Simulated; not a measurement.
# CuB3: which structure is lowest, part 2 of 2

Which of 2 starting structures gives the lowest energy for CuB3? Each is relaxed alike.

DFT PBE, scalar-relativistic, plane waves, PAW. Earlier steps stand in the parts before.

### Step 6. Quick check of gap, pressure and forces (candidate B)

input.yaml

```yaml
crystal:
  lattice:
    - [3.1572765542, 0.0, 0.0]
    - [0.0, 3.1572765542, 0.0]
    - [0.0, 0.0, 3.1572765542]
  atoms:
    - { symbol: Cu, position: [0.0, 0.0, 0.0] }
    - { symbol: B, position: [0.0, 0.5, 0.5] }
    - { symbol: B, position: [0.5, 0.0, 0.5] }
    - { symbol: B, position: [0.5, 0.5, 0.0] }
basis:
  ecutwfc: 420
kpoints:
  mp_grid: { grid: [6, 6, 6] }
hamiltonian:
  xc: pbe
scf:
  occupations: { method: gaussian, width: 0.1 }
  lower_state_search: "off"
output:
  forces: true
  stress: true
  eigenvalues: true
```

On the command line:

```
$ dft run input.yaml --threads 1 --pin off --max-ram 2560MiB --backend cpu --events-out ev --progress --plain --runs-dir out
```

Standard output, shortened:

```text
[...]
SCF converged after 6 iterations
Free energy (F): -7087.741917 eV
[...]
E sigma→0 (E₀):  -7087.736123 eV
Entropy (-TS):   -0.011588 eV (-2.897 meV/atom)
Fermi energy:    14.805516 eV
[...]
--- Forces (eV/Å), atoms counted from 1 ---
  atom   1  Cu    -0.00000000     0.00000000    -0.00000000
  atom   2  B      0.00000000    -0.00000000     0.00000000
  atom   3  B     -0.00000000    -0.00000000    -0.00000000
[...]
--- Stress (GPa, compression-positive) ---
       -6.178488       0.000000      -0.000000
        0.000000      -6.178488       0.000000
       -0.000000       0.000000      -6.178488
  P = ⅓ Tr σ = -6.1785 GPa (-61.785 kbar)
--- Band table (eV; the first three rows and the last of 20) ---
  k-point 0: bands = ["-99.6573", "-57.0312", "-57.0312", "-57.0312", "-0.8919", "8.5258", "8.5258", "9.9639", "9.9639", "9.9639", "10.2109", "10.2109", "10.2109", "16.0244", "16.0244", "18.1775", "19.0550", "19.0550"]
[...]
```

It took 0.51 s on 1 thread of Intel Xeon 6975P-C (Granite Rapids), shared host; peak memory 0.31 GiB.

The probe gives pressure -6.2 GPa, largest force 0.00 eV/Å, gap on this mesh none (metal). With stress or forces this large, a rough relaxation on a coarse mesh goes ahead of the careful one.

### Step 7. Rough relaxation on the coarse mesh (candidate B)

input.yaml, as its differences from that of step 6:

```diff
@@ -23 +23,6 @@
   eigenvalues: true
+relax:
+  adjacent_minimum: "off"
+  f_tol: 0.04
+  max_steps: 70
+  cell: { stress_tol: 0.4 }
```

On the command line:

```
$ dft run input.yaml --threads 1 --pin off --max-ram 2560MiB --backend cpu --events-out ev --progress --plain --runs-dir out
```

Standard output:

```text
Warning: RAYON_NUM_THREADS=1 ignored (pool sized by the plan → 1); use --threads N
Engine: dft, x86_64-unknown-linux-gnu
Pseudopotentials: kind: paw
Pseudopotential: Cu, paw, valence charge 19, recommended cutoff 420 eV (normal), Cu.paw
Pseudopotential: B, paw, valence charge 3, recommended cutoff 420 eV (normal), B.paw
Functional definition: PBE
  parameter kappa = 0.804
  parameter beta = 0.06672455060314922
  exchange = pbe_x(kappa = kappa, mu = beta*pi^2/3)
  correlation = pbe_c(beta = beta)
Crystal: 4 atoms, lattice volume = 31.473 Å³
Basis set: ecut = 420 eV, 619 PW (Γ), exchange–correlation on 48×48×48 points (8 copies of the dense FFT grid, shifted against one another)
Bands: 18, of which v1, the nominal top of the filled ones, is band 14 counted from 1 (13 counted from 0)
Symmetry: 48 space group operations
Space group: Pm-3m (ITA 221), of the structure as read, at distance tolerance 3.2e-5 Å
k-points: 20 of 216
Non-local potential: Cu, projectors of the file, l = 0: 3, l = 1: 2, l = 2: 3, l = 3: 1
Non-local potential: B, projectors of the file, l = 0: 2, l = 1: 2, l = 2: 1
PAW form: soft (Blöchl's): semilocal exchange-correlation on the pseudo side does not see the compensation charge
PAW one-centre angular grid: Cu, 590 points (default); XC on 64 Gauss nodes
PAW one-centre angular grid: B, 110 points (default); XC on 64 Gauss nodes
Initial density: superposition of atomic densities (neutral atoms: chi_scale 0, normalization atom), corrected by the library's trained network
Initial wavefunctions: pseudopotential atomic-orbital guess
Functional: x = pbe(κ = 0.804, μ = 0.2195149727645171), c = pbe(β = 0.06672455060314922)
SCF iter   1: F=—  HF=-7087.747815 eV  |F-HF|=—  |Δ(HF+E_count)|=         —  Δρ=1.39e-2  dr2=3.48e-2  ethr=1.77e-3  ⟨swp⟩=4.2  Hψ=1455  notcnv=0
preconditioner: auto → none  [metal: Δε(μ)=0.119 eV  Ē_g=9.087 eV  σ=0.100 eV  W_gap=0.45  n_scr=6 (ndim 8)  ℏωp=29.6 eV  f_vac=0.000  D(μ)=2.36/eV (n_scr^D=26)  sad-step TF]
SCF iter   2: F=—  HF=-7087.742576 eV  |F-HF|=—  |Δ(HF+E_count)|=   5.24e-3  Δρ=3.33e-3  dr2=2.14e-3  ethr=1.24e-4  ⟨swp⟩=2.1  Hψ=676  notcnv=0  defer=1
SCF iter   3: F=—  HF=-7087.741977 eV  |F-HF|=—  |Δ(HF+E_count)|=   6.00e-4  Δρ=1.50e-3  dr2=4.17e-4  ethr=7.65e-6  ⟨swp⟩=1.2  Hψ=391  notcnv=0  defer=1
SCF iter   4: F=—  HF=-7087.741898 eV  |F-HF|=—  |Δ(HF+E_count)|=   7.88e-5  Δρ=1.10e-4  dr2=1.40e-6  ethr=1.49e-6  ⟨swp⟩=1.9  Hψ=446  notcnv=0  defer=1
SCF iter   5: F=—  HF=-7087.741917 eV  |F-HF|=—  |Δ(HF+E_count)|=   1.86e-5  Δρ=2.11e-5  dr2=1.86e-7  ethr=5.01e-9  ⟨swp⟩=2.0  Hψ=637  notcnv=0  defer=1
SCF iter   6: F=-7087.741917 eV  HF=-7087.741917 eV  |F-HF|=1.25e-8  |Δ(HF+E_count)|=   3.81e-8  Δρ=7.12e-6  dr2=9.53e-9  ethr=3.57e-10  ⟨swp⟩=4.9  Hψ=1264  notcnv=0
SCF 1 converged in 6 iterations: F = -7087.741917 eV  dr2 = 9.53e-9
relax step   1: F+E_penalty+E_count = -7087.74191657 eV  Δ(F+E_penalty+E_count) = +0.000e0 eV  max|allowed force component| = 3.123e-30 eV/Å  Δτ_max = 0.0000 Å  P = -6.178 GPa  Ω = 31.473 Å³  (6 SCF iters, dr2 threshold 1.00e-7 eV, accepted)
Crystal: 4 atoms, lattice volume = 30.962 Å³
Initial density: handed on by an earlier stage of this run
Initial wavefunctions: those handed on with the density
iter 1 solved again at ethr=5.58e-5 eV; its pass at ethr=3.10e-3 eV (dr2=1.56e-2 eV) is discarded
SCF iter   1: F=—  HF=-7087.759991 eV  |F-HF|=—  |Δ(HF+E_count)|=         —  Δρ=7.51e-3  dr2=1.54e-2  ethr=5.58e-5  ⟨swp⟩=1.0  Hψ=1989  notcnv=0
preconditioner: auto → none  [insulator: Δε(μ)=0.147 eV  Ē_g=9.122 eV  σ=0.100 eV  W_gap=0.52  n_scr=6 (ndim 8)  ℏωp=29.8 eV  f_vac=0.000  D(μ)=2.08/eV (n_scr^D=26)  ε∞_Penn≈11.7]
SCF iter   2: F=—  HF=-7087.757485 eV  |F-HF|=—  |Δ(HF+E_count)|=   2.51e-3  Δρ=8.82e-4  dr2=3.19e-4  ethr=5.50e-5  ⟨swp⟩=2.3  Hψ=470  notcnv=0
SCF iter   3: F=—  HF=-7087.757307 eV  |F-HF|=—  |Δ(HF+E_count)|=   1.78e-4  Δρ=6.10e-4  dr2=1.11e-4  ethr=1.14e-6  ⟨swp⟩=2.1  Hψ=576  notcnv=0
SCF iter   4: F=—  HF=-7087.757289 eV  |F-HF|=—  |Δ(HF+E_count)|=   1.81e-5  Δρ=8.60e-5  dr2=7.34e-7  ethr=3.96e-7  ⟨swp⟩=2.3  Hψ=508  notcnv=0
iter 5 did not close the SCF: its close was put off for the readings that it lacked (scf_convergence_deferred on its scf_iter line)
SCF iter   5: F=-7087.757290 eV  HF=-7087.757290 eV  |F-HF|=6.54e-9  |Δ(HF+E_count)|=   1.27e-6  Δρ=7.37e-6  dr2=1.52e-8  ethr=2.62e-9  ⟨swp⟩=2.0  Hψ=643  notcnv=0
SCF iter   6: F=-7087.757290 eV  HF=-7087.757290 eV  |F-HF|=1.55e-11  |Δ(HF+E_count)|=   1.19e-9  Δρ=5.41e-7  dr2=2.98e-11  ethr=5.42e-11  ⟨swp⟩=1.4  Hψ=1080  notcnv=0
SCF 2 converged in 6 iterations: F = -7087.757290 eV  dr2 = 2.98e-11
relax step   2: F+E_penalty+E_count = -7087.75729005 eV  Δ(F+E_penalty+E_count) = -1.537e-2 eV  max|allowed force component| = 9.286e-31 eV/Å  Δτ_max = 0.0000 Å  P = -2.835 GPa  Ω = 30.962 Å³  energy of the carried Pulay correction = +9.238e-4 eV  (6 SCF iters, dr2 threshold 4.00e-7 eV, accepted)
Crystal: 4 atoms, lattice volume = 30.542 Å³
iter 1 solved again at ethr=3.81e-5 eV; its pass at ethr=3.10e-3 eV (dr2=1.07e-2 eV) is discarded
SCF iter   1: F=—  HF=-7087.763519 eV  |F-HF|=—  |Δ(HF+E_count)|=         —  Δρ=6.30e-3  dr2=1.07e-2  ethr=3.81e-5  ⟨swp⟩=1.0  Hψ=1770  notcnv=0
preconditioner: auto → none  [insulator: Δε(μ)=0.166 eV  Ē_g=9.245 eV  σ=0.100 eV  W_gap=0.53  n_scr=6 (ndim 8)  ℏωp=30.0 eV  f_vac=0.000  D(μ)=1.98/eV (n_scr^D=18)  ε∞_Penn≈11.6]
SCF iter   2: F=—  HF=-7087.761753 eV  |F-HF|=—  |Δ(HF+E_count)|=   1.77e-3  Δρ=7.47e-4  dr2=2.17e-4  ethr=3.81e-5  ⟨swp⟩=2.3  Hψ=473  notcnv=0
SCF iter   3: F=—  HF=-7087.761628 eV  |F-HF|=—  |Δ(HF+E_count)|=   1.25e-4  Δρ=5.08e-4  dr2=7.65e-5  ethr=7.74e-7  ⟨swp⟩=2.3  Hψ=580  notcnv=0
SCF iter   4: F=—  HF=-7087.761616 eV  |F-HF|=—  |Δ(HF+E_count)|=   1.24e-5  Δρ=7.55e-5  dr2=5.52e-7  ethr=2.73e-7  ⟨swp⟩=2.3  Hψ=511  notcnv=0
iter 5 did not close the SCF: its close was put off for the readings that it lacked (scf_convergence_deferred on its scf_iter line)
SCF iter   5: F=-7087.761617 eV  HF=-7087.761617 eV  |F-HF|=9.23e-9  |Δ(HF+E_count)|=   9.58e-7  Δρ=5.10e-6  dr2=9.11e-9  ethr=1.97e-9  ⟨swp⟩=2.0  Hψ=643  notcnv=0
SCF iter   6: F=-7087.761617 eV  HF=-7087.761617 eV  |F-HF|=1.73e-11  |Δ(HF+E_count)|=   2.96e-9  Δρ=5.07e-7  dr2=2.35e-11  ethr=3.25e-11  ⟨swp⟩=1.1  Hψ=1079  notcnv=0
SCF 3 converged in 6 iterations: F = -7087.761617 eV  dr2 = 2.35e-11
relax step   3: F+E_penalty+E_count = -7087.76161692 eV  Δ(F+E_penalty+E_count) = -4.327e-3 eV  max|allowed force component| = 6.574e-31 eV/Å  Δτ_max = 0.0000 Å  P = +0.162 GPa  Ω = 30.542 Å³  energy of the carried Pulay correction = +1.695e-3 eV  (6 SCF iters, dr2 threshold 4.00e-7 eV, accepted)
Initial wavefunctions: pseudopotential atomic-orbital guess (no wavefunctions were taken with the density)
iter 1 solved again at ethr=6.87e-9 eV; its pass at ethr=3.10e-3 eV (dr2=1.92e-6 eV) is discarded
SCF iter   1: F=—  HF=-7087.759978 eV  |F-HF|=—  |Δ(HF+E_count)|=         —  Δρ=9.01e-5  dr2=2.83e-7  ethr=6.87e-9  ⟨swp⟩=3.1  Hψ=2534  notcnv=0
preconditioner: auto → none  [insulator: Δε(μ)=0.161 eV  Ē_g=9.285 eV  σ=0.100 eV  W_gap=0.52  n_scr=6 (ndim 8)  ℏωp=30.0 eV  f_vac=0.000  D(μ)=2.00/eV (n_scr^D=18)  ε∞_Penn≈11.5]
SCF iter   2: F=—  HF=-7087.759996 eV  |F-HF|=—  |Δ(HF+E_count)|=   1.80e-5  Δρ=6.04e-5  dr2=3.86e-7  ethr=1.01e-9  ⟨swp⟩=2.0  Hψ=643  notcnv=0
SCF iter   3: F=—  HF=-7087.759996 eV  |F-HF|=—  |Δ(HF+E_count)|=   2.98e-7  Δρ=1.70e-5  dr2=2.17e-8  ethr=1.01e-9  ⟨swp⟩=2.5  Hψ=610  notcnv=0
iter 4 did not close the SCF: its close was put off for the readings that it lacked (scf_convergence_deferred on its scf_iter line)
SCF iter   4: F=-7087.759996 eV  HF=-7087.759996 eV  |F-HF|=1.99e-10  |Δ(HF+E_count)|=   1.57e-8  Δρ=1.41e-6  dr2=1.52e-10  ethr=7.74e-11  ⟨swp⟩=2.0  Hψ=635  notcnv=0
iter 5 did not close the SCF: its close was put off for the readings that it lacked (scf_convergence_deferred on its scf_iter line)
SCF iter   5: F=-7087.759996 eV  HF=-7087.759996 eV  |F-HF|=3.64e-12  |Δ(HF+E_count)|=  2.16e-10  Δρ=6.17e-8  dr2=4.82e-13  ethr=1.00e-12  ⟨swp⟩=1.5  Hψ=499  notcnv=0
SCF iter   6: F=-7087.759996 eV  HF=-7087.759996 eV  |F-HF|=1.82e-12  |Δ(HF+E_count)|=  1.82e-12  Δρ=9.72e-9  dr2=1.49e-14  ethr=1.00e-12  ⟨swp⟩=1.0  Hψ=800  notcnv=0
SCF 4 converged in 6 iterations: F = -7087.759996 eV  dr2 = 1.49e-14
relax step   4: F+E_penalty+E_count = -7087.75999633 eV  Δ(F+E_penalty+E_count) = +1.621e-3 eV  max|allowed force component| = 1.118e-30 eV/Å  Δτ_max = 0.0000 Å  P = +0.142 GPa  Ω = 30.542 Å³  stress off target by 1.42e-1 GPa  SCF on the basis re-selected at this cell (its energy is not comparable with the rows above)  (6 SCF iters)
basis re-selected at this cell: Δ(F+E_penalty+E_count) = +1.621e-3 eV, ΔP = -0.020 GPa vs the last step (what re-selecting the basis moved, of the pressure what is left beyond the Pulay correction that the steps carried, after the strain that the cell walked since its last selection, with what the two solves' SCF thresholds leave and, on support functions, any second-order correction that the steps lacked; it is no measure of the basis error at this ecutwfc). This SCF's stress stands 1.42e-1 GPa from its target on what of the cell is left free (relax.cell.stress_tol is 4.00e-1 GPa) and its largest allowed force component is 1.12e-30 eV/Å (relax.f_tol is 4.00e-2 eV/Å): within both
SCF converged after 6 iterations
Free energy (F): -7087.759996 eV
Harris-Foulkes:  -7087.759996 eV  (|F-HF|=1.82e-12)
Internal energy: -7087.750007 eV  (E = F + TS)
E sigma→0 (E₀):  -7087.755002 eV
Entropy (-TS):   -0.009989 eV (-2.497 meV/atom)
Fermi energy:    15.395021 eV
--- Per-component energies (eV) ---
  E_band       = -351.815841
  E_kinetic    = 435.474062
  E_local      = -5069.935099  (includes V_loc(G=0)·N_el)
  E_nonlocal   = 422.006784
  E_hartree    = 2270.320767
  E_xc         = -184.973287
  E_vxc        = -229.058038  (∫ρ·V_xc dr)
  E_paw        = -1893.648622  (= ΣΔE_a)
  E_vpaw       = -450.945372  (= ΣTr[D̂ρ^β])
  E_aug_tail   = 0.000295  (compensation charges beyond the density's cutoff)
  E_ewald      = -3066.994906
  E_smearing   = -0.009989  (= −TS)
  E_closure    = 0.000000  (closes the sum)
  Σ components = -7087.759996   (vs F -7087.759996, Δ=0.00e0)
--- Forces (eV/Å), atoms counted from 1 ---
  atom   1  Cu    -0.00000000    -0.00000000    -0.00000000
  atom   2  B      0.00000000     0.00000000    -0.00000000
  atom   3  B      0.00000000     0.00000000    -0.00000000
  atom   4  B      0.00000000     0.00000000    -0.00000000
  max |Σ_I F_I| component: 1.97e-30 eV/Å
--- Stress (GPa, compression-positive) ---
        0.142469      -0.000000      -0.000000
        0.000000       0.142469       0.000000
       -0.000000       0.000000       0.142469
  P = ⅓ Tr σ = 0.1425 GPa (1.425 kbar)
--- Band table (eV; the first three rows and the last of 20) ---
  k-point 0: bands = ["-99.2233", "-56.5984", "-56.5984", "-56.5984", "-0.6563", "8.8959", "8.8959", "10.3646", "10.3646", "10.3646", "10.6339", "10.6339", "10.6339", "16.7427", "16.7427", "18.7796", "19.6848", "19.6848"]
  k-point 1: bands = ["-99.2232", "-56.5996", "-56.5983", "-56.5983", "-0.2870", "7.5136", "8.9437", "9.7400", "9.7400", "10.4222", "10.6467", "11.5819", "11.5819", "16.7521", "17.2880", "19.2068", "19.2068", "19.3076"]
  k-point 2: bands = ["-99.2231", "-56.6021", "-56.5981", "-56.5981", "0.8037", "4.9539", "9.0432", "9.2817", "9.2817", "10.6725", "10.7683", "13.0622", "13.0622", "16.7790", "17.3110", "17.3110", "17.5269", "18.6194"]
  k-point 19: bands = ["-99.2227", "-56.6026", "-56.6026", "-56.6026", "7.3041", "7.3203", "7.3203", "7.3203", "8.3753", "8.3753", "8.3753", "11.0240", "11.0240", "13.8392", "13.8392", "13.8392", "15.7871", "25.1518"]
--- Relaxed structure (3 steps of the walk, 3 accepted, 1 SCFs on fresh bases) ---
  F+E_penalty+E_count = -7087.75999633 eV   max|allowed force component| = 1.118e-30 eV/Å   (the final SCF, on the basis selected at the relaxed cell)
  cell:  # Å, volume = 30.5421 Å³
    - [3.125836165504687, 3.2098832406453924e-35, 1.925929944387236e-34]
    - [-1.6049416203226964e-34, 3.125836165504687, 0.0]
    - [6.419766481290786e-35, 0.0, 3.125836165504687]
  atoms:
    - { symbol: Cu, position: [-4.76560333949849e-37, 1.558749425638864e-36, 1.1914008348829297e-37] }
    - { symbol: B, position: [-4.76560333956782e-37, 0.5, 0.5] }
    - { symbol: B, position: [0.5, 1.290684237791311e-37, 0.5] }
    - { symbol: B, position: [0.5, 0.5, -3.9713361162809363e-38] }
```

It took 2.2 s on 1 thread of Intel Xeon 6975P-C (Granite Rapids), shared host; peak memory 0.33 GiB.

Step by step:

| step | E - E(step 1) (eV/cell) | largest force component (eV/Å) | pressure (GPa) | volume (Å³) |
| --- | --- | --- | --- | --- |
| 1 | 0.0000 | 0.0000 | -6.18 | 31.47 |
| 2 | -0.0154 | 0.0000 | -2.83 | 30.96 |
| 3 | -0.0197 | 0.0000 | 0.16 | 30.54 |
| 4 | -0.0181 | 0.0000 | 0.14 | 30.54 |

Step 1 is the start. Step 4 repeats the geometry before it on a plane-wave basis chosen anew for that cell, so its energy need not be comparable with the rows above.

|  | before | after | change |
| --- | --- | --- | --- |
| a (Å) | 3.157 | 3.126 | -1.0 % |
| b (Å) | 3.157 | 3.126 | -1.0 % |
| c (Å) | 3.157 | 3.126 | -1.0 % |
| volume (Å³/atom) | 7.87 | 7.64 | -3.0 % |
| shortest distance (Å) | 2.233 | 2.210 | -1.0 % |
| space group (0.01 Å) | Pm-3m | Pm-3m | same |

The run keeps the 48 symmetry operations of the start, so it could not have lowered the symmetry.

### Step 8. The relaxation (candidate B)

input.yaml

```yaml
crystal:
  lattice:
    - [3.1258361655, 0.0, 0.0]
    - [0.0, 3.1258361655, 0.0]
    - [0.0, 0.0, 3.1258361655]
  atoms:
    - { symbol: Cu, position: [0.0, 0.0, 0.0] }
    - { symbol: B, position: [0.0, 0.5, 0.5] }
    - { symbol: B, position: [0.5, 0.0, 0.5] }
    - { symbol: B, position: [0.5, 0.5, 0.0] }
basis:
  ecutwfc: 420
kpoints:
  mp_grid: { grid: [14, 14, 14] }
hamiltonian:
  xc: pbe
scf:
  occupations: { method: gaussian, width: 0.1 }
output:
  forces: true
  stress: true
  eigenvalues: true
relax:
  adjacent_minimum: "off"
  f_tol: 0.01
  max_steps: 80
  cell: { stress_tol: 0.05 }
```

On the command line:

```
$ dft run input.yaml --threads 1 --pin off --max-ram 2560MiB --backend cpu --events-out ev --progress --plain --runs-dir out
```

Standard output, shortened:

```text
Warning: RAYON_NUM_THREADS=1 ignored (pool sized by the plan → 1); use --threads N
[...]
Pseudopotentials: kind: paw
Pseudopotential: Cu, paw, valence charge 19, recommended cutoff 420 eV (normal), Cu.paw
Pseudopotential: B, paw, valence charge 3, recommended cutoff 420 eV (normal), B.paw
Functional definition: PBE
[...]
Crystal: 4 atoms, lattice volume = 30.542 Å³
[...]
  cell:  # Å, volume = 30.6211 Å³
    - [3.1285311166983143, 2.5077212817542132e-37, -6.018531076210112e-36]
    - [2.5077212817542132e-37, 3.1285311166983143, -2.0061770254033706e-36]
    - [-6.018531076210112e-36, -2.0061770254033706e-36, 3.1285311166983143]
  atoms:
    - { symbol: Cu, position: [-2.607332481345065e-37, 1.5042302777401715e-38, -5.01410092531718e-39] }
    - { symbol: B, position: [1.403948259195427e-37, 0.5, 0.5] }
    - { symbol: B, position: [0.5, -5.0141009253993195e-39, 0.5] }
    - { symbol: B, position: [0.5, 0.5, 5.515511018228303e-38] }
```

Wall time 8.4 s (1 thread of Intel Xeon 6975P-C (Granite Rapids), shared host); peak memory 0.39 GiB.

The steps of the relaxation:

| step | E - E(step 1) (eV/cell) | largest force component (eV/Å) | pressure (GPa) | volume (Å³) |
| --- | --- | --- | --- | --- |
| 1 | 0.0000 | 0.0000 | 0.58 | 30.54 |
| 2 | 0.0000 | 0.0000 | 0.27 | 30.58 |
| 3 | 0.0000 | 0.0000 | 0.00 | 30.62 |
| 4 | -0.0001 | 0.0000 | 0.00 | 30.62 |

Step 1 is the start. Step 4 repeats the geometry before it on a plane-wave basis chosen anew for that cell, so its energy need not be comparable with the rows above.

|  | before | after | change |
| --- | --- | --- | --- |
| a (Å) | 3.126 | 3.129 | +0.1 % |
| b (Å) | 3.126 | 3.129 | +0.1 % |
| c (Å) | 3.126 | 3.129 | +0.1 % |
| volume (Å³/atom) | 7.64 | 7.66 | +0.3 % |
| shortest distance (Å) | 2.210 | 2.212 | +0.1 % |
| space group (0.01 Å) | Pm-3m | Pm-3m | same |

Forces and stress were held to the start's 48 operations: a distortion of lower symmetry was not tested.

### Step 9. Changing settings: eigensolver.kind davidson

input.yaml, as its differences from that of step 8:

```diff
@@ -18,6 +18,7 @@
   occupations: { method: gaussian, width: 0.1 }
+  eigensolver: { kind: davidson }
 output:
   forces: true
+  eigenvalues: true
   stress: true
-  eigenvalues: true
 relax:
```

On the command line:

```
$ dft run input.yaml --threads 1 --pin off --max-ram 2560MiB --backend cpu --events-out ev --progress --plain --runs-dir out
```

Standard output, shortened:

```text
Warning: RAYON_NUM_THREADS=1 ignored (pool sized by the plan → 1); use --threads N
[...]
Pseudopotentials: kind: paw
Pseudopotential: Cu, paw, valence charge 19, recommended cutoff 420 eV (normal), Cu.paw
Pseudopotential: B, paw, valence charge 3, recommended cutoff 420 eV (normal), B.paw
Functional definition: PBE
[...]
Crystal: 4 atoms, lattice volume = 30.542 Å³
[...]
  cell:  # Å, volume = 30.6211 Å³
    - [3.1285296469441723, -3.209883240645393e-35, 1.6049416203226965e-35]
    - [0.0, 3.1285296469441723, 2.0061770254033706e-36]
    - [0.0, 2.0061770254033706e-36, 3.1285296469441723]
  atoms:
    - { symbol: Cu, position: [-2.607332481273651e-37, 1.5042302776827118e-38, -5.014100925754969e-39] }
    - { symbol: B, position: [1.403948259204824e-37, 0.5, 0.5] }
    - { symbol: B, position: [0.5, -5.0141009253174243e-39, 0.5] }
    - { symbol: B, position: [0.5, 0.5, 5.515511018242953e-38] }
```

Wall time 9.9 s (1 thread of Intel Xeon 6975P-C (Granite Rapids), shared host); peak memory 0.37 GiB.

```csv
run,ending,energy change,pressure (GPa),gap (eV),force (eV/Å),cycles,time
step 8,converged,0,0.0,0.00,0.00,-,8.4 s
variant,converged,0.0 meV/atom,0.0,0.00,0.00,-,9.9 s
```

The changed solver doesn't alter the result here (within 0.5 meV/atom).

### Step 10. Results

What follows sums up all 2 parts. Changes of volume or cell count from the first structure of part 1.

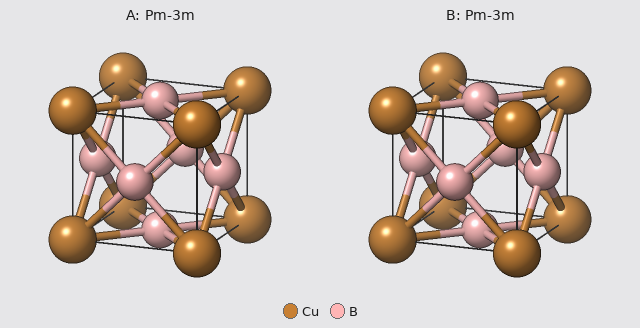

The relaxed structures, one cell each, at one scale.

Formation energies count from the elements, computed with the same settings in runs not shown here.

| candidate | start | space group at the end | atoms | volume (Å³/atom) | energy above the lowest (meV/atom) | gap on the mesh (eV) | formation energy (eV/atom) |
| --- | --- | --- | --- | --- | --- | --- | --- |
| A | Cu3Pd type (P4/mmm, No. 123) | Pm-3m | 4 | 7.65 | 0.0 | 0.00 | +1.273 |
| B | Cu3Au (L1_2) type (Pm-3m, No. 221) | Pm-3m | 4 | 7.66 | 0.0 | 0.00 | +1.273 |

What this shows: A and B end within 0.1 meV/atom of each other in the same space group, most likely the same structure. Other structures, not tried here, may lie lower. Candidate A ended in another space group than at the start: P4/mmm to Pm-3m. The lowest formation energy here, +1.27 eV/atom, is positive, so the elements lie lower than the structures tried; another structure of the compound can lie lower.
